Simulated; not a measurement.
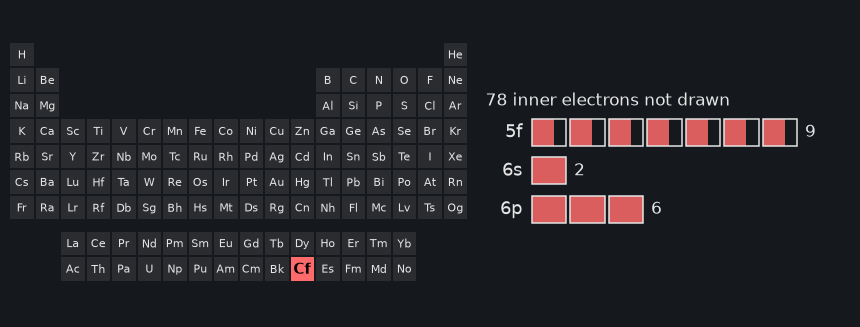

Figure 1. Left, the place of californium in the periodic table; right, the outer shells as the input fills them: a box for each of the 2l + 1 orbitals, shaded by the share of the shell that is filled, with the electron count at the right.

Atomic calculation, with input and output: Cf³⁺

System: the californium ion Cf³⁺ in the configuration [Rn] 5f9 (high spin).
Method: non-relativistic Kohn-Sham, PBEsol, spin-polarised, spherical densities, point nucleus (the in-house radial solver).

Outcome:

| quantity | value |
| --- | --- |
| outcome | converged |
| total energy | −29814.8050 hartree |
| kinetic energy | 29808.7198 hartree |
| electron–nucleus energy | −70654.8659 hartree |
| Hartree energy | 11508.1154 hartree |
| exchange–correlation energy | −476.774321 hartree |
| radius at density 0.001 e/bohr³ | 3.43 bohr |
| SCF iterations | 23 |
| hardware | 1 thread of Arm Neoverse N1, 69 GiB of memory available, shared host |

What is odd here:

A numerical setting was moved from its usual value: convergence threshold tolx = 1e-13. The program ran to the end, and its total energy equals that of the same run with the usual input (−29814.80502 hartree) within 10⁻⁵ hartree, so the oddity leaves no trace in it. Relativity is left out, which matters for an atom this heavy.

Input:
```
Z 98
configuration [Rn] 5f9
relativity non-relativistic
functional pbe_sol,pbe_sol
spin polarised
nucleus point
threshold 1e-13
max_iterations 60
```

Energies in input and log are in hartree, lengths in bohr.

The run was one of a batch that the task file lists, launched with:
```bash
python <driver script> task.json out
```

The program's output:
```
1s      1   1.0000       -4209.50641193
2s      1   1.0000        -740.34663710
2p      1   3.0000        -717.93764152
3s      1   1.0000        -191.14801391
3p      1   3.0000        -180.01818069
3d      1   5.0000        -159.20077285
4s      1   1.0000         -50.46172319
4p      1   3.0000         -45.20649314
4d      1   5.0000         -35.37051581
4f      1   7.0000         -21.64525612
5s      1   1.0000         -11.81994213
5p      1   3.0000          -9.70005478
5d      1   5.0000          -5.94511210
5f      1   7.0000          -1.54356563
6s      1   1.0000          -2.39755935
6p      1   3.0000          -1.79090368
1s      2   1.0000       -4209.50642822
2s      2   1.0000        -740.34341069
2p      2   3.0000        -717.93577324
3s      2   1.0000        -191.11342407
3p      2   3.0000        -179.98619814
3d      2   5.0000        -159.17676750
4s      2   1.0000         -50.44642961
4p      2   3.0000         -45.19034799
4d      2   5.0000         -35.35179081
4f      2   7.0000         -21.61737467
5s      2   1.0000         -11.70900515
5p      2   3.0000          -9.58547326
5d      2   5.0000          -5.82429703
5f      2   2.0000          -1.42825831
6s      2   1.0000          -2.32709629
6p      2   3.0000          -1.73530878
Etot -29814.80502085346
Ekin 29808.719825200897
Encl -70654.86590013793
Eh 11508.11537490619
Exc -476.77432082262084
err 8.898550132174418e-13
it 23
```

Of two timed runs behind this, the shorter took 0.35 s of wall time and the longer 0.45 s, on one thread of Arm Neoverse N1. The machines were shared with other jobs, which can slow a run.
